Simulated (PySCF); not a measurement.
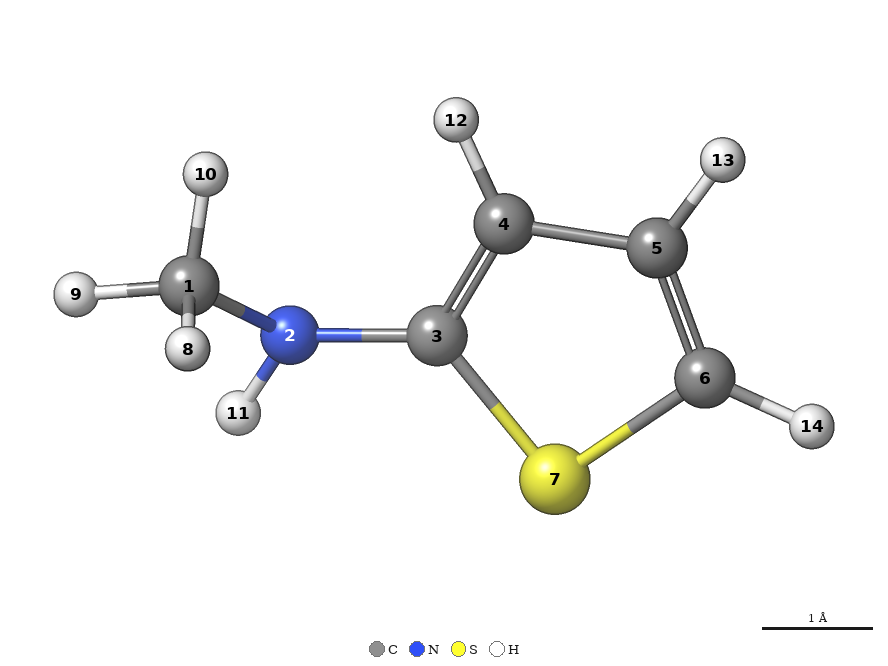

Atoms carry their numbers in the input. Geometry: a frame of a GFN2-xTB molecular-dynamics simulation, not a minimum.

List the bonds and their lengths.

```json
{"bond": "C1–N2", "length (Å)": "1.427", "order": "single"}
{"bond": "C1–H8", "length (Å)": "1.159", "order": "single"}
{"bond": "C1–H9", "length (Å)": "1.089", "order": "single"}
{"bond": "C1–H10", "length (Å)": "1.060", "order": "single"}
{"bond": "N2–C3", "length (Å)": "1.394", "order": "single"}
{"bond": "N2–H11", "length (Å)": "0.996", "order": "single"}
{"bond": "C3–C4", "length (Å)": "1.397", "order": "aromatic"}
{"bond": "C3–S7", "length (Å)": "1.715", "order": "aromatic"}
{"bond": "C4–C5", "length (Å)": "1.441", "order": "aromatic"}
{"bond": "C4–H12", "length (Å)": "1.065", "order": "single"}
{"bond": "C5–C6", "length (Å)": "1.331", "order": "aromatic"}
{"bond": "C5–H13", "length (Å)": "1.065", "order": "single"}
{"bond": "C6–S7", "length (Å)": "1.836", "order": "aromatic"}
{"bond": "C6–H14", "length (Å)": "1.077", "order": "single"}
```

Run time: the PBE0/pcSseg-1 NMR shielding run behind this (14 atoms in its input) needed 45 s (wall time) on one thread (processor not recorded).
